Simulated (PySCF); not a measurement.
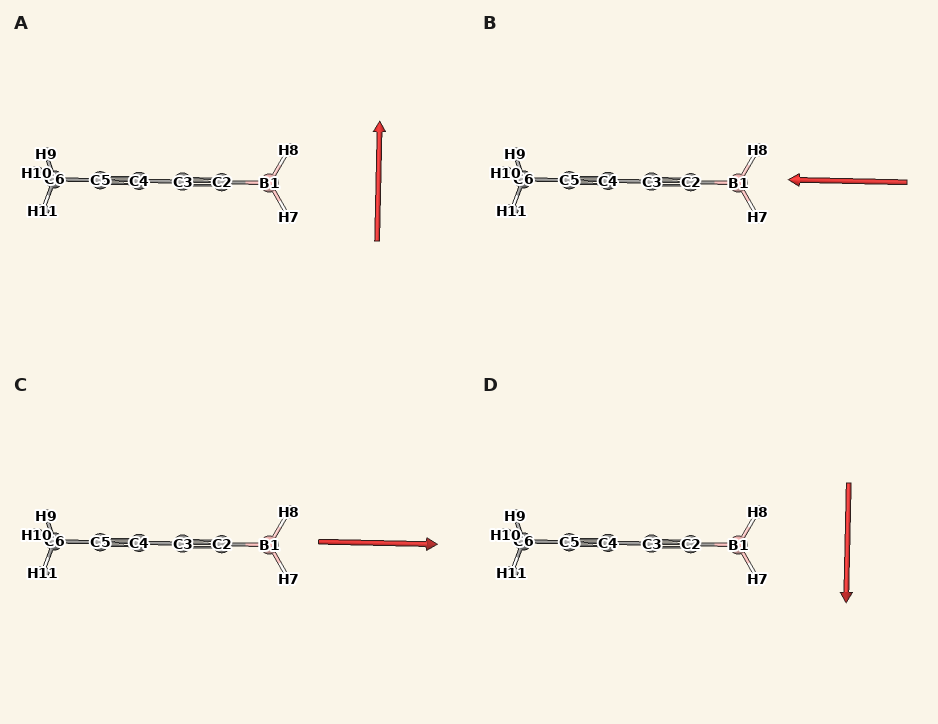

The same molecule four times, each with an arrow. The computed structure is the end point of a PBE0-D3(BJ)/def2-SVP optimisation. No frequency run is at hand to confirm it as a minimum. Level of theory: B3LYP/def2-SVPD in acetonitrile (IEF-PCM) (PySCF 2.14.0).

**Which arrow points along the dipole moment, from the negative to the positive end?**

B. The dipole moment is 4.32 D; it points from the side of H7, H8 to the side of H9, H10, H11 (the outermost atoms at the two ends).

Timing: the TDDFT B3LYP/def2-SVPD run behind this (11 atoms in its input) needed 9.7 s (wall time) on one thread of AMD EPYC 7B13, with a peak memory of 0.79 GiB. The host was shared, so the time is rough.
